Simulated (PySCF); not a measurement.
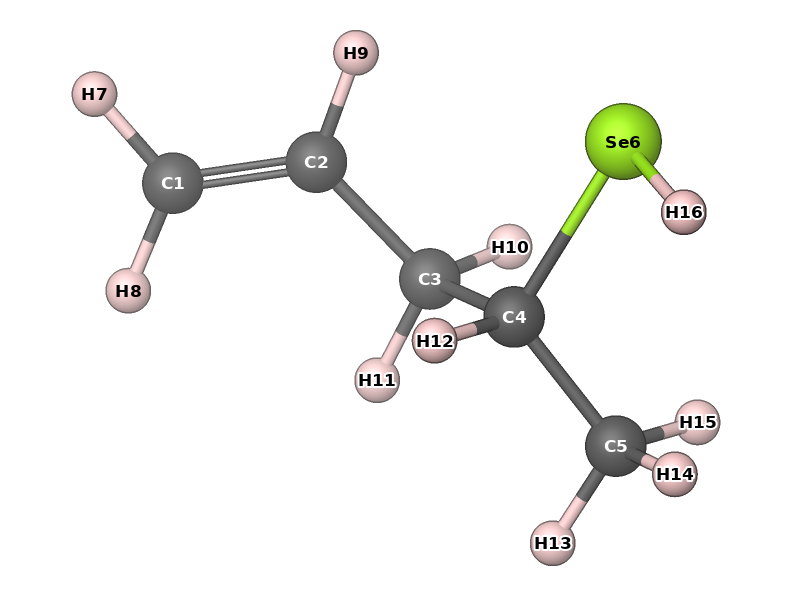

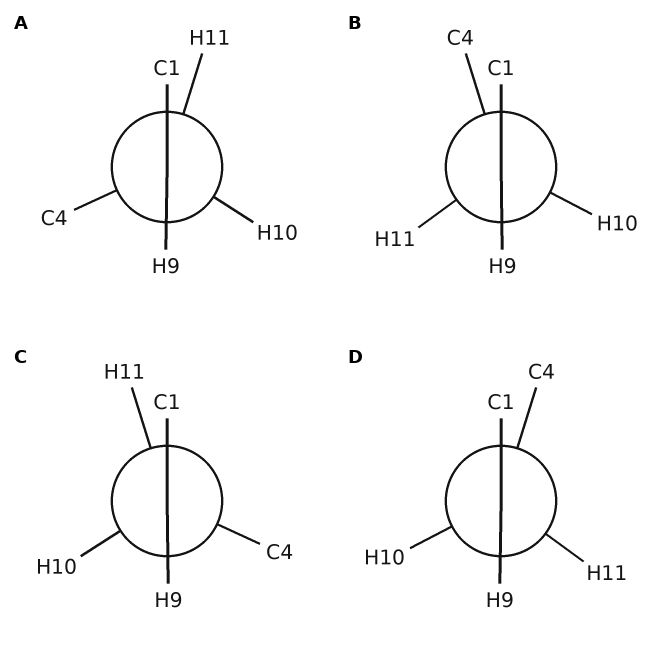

Depth is shown by fading: the farther an atom, the more it takes the colour of the background. Bonds that would overlap in a projection are set slightly apart. The computed structure is the end point of a PBE0-D3(BJ)/def2-SVP optimisation. No frequency run is at hand to confirm it as a minimum.

Which Newman projection shows the view along C2–C3, with C2 in front?

A. The torsion angle C1–C2–C3–C4 is −115°, anticlinal.

Cost: the PBE0-D3(BJ)/def2-SVP geometry optimisation behind this (16 atoms in its input) needed 1.8 min of wall time on one thread (processor not recorded).
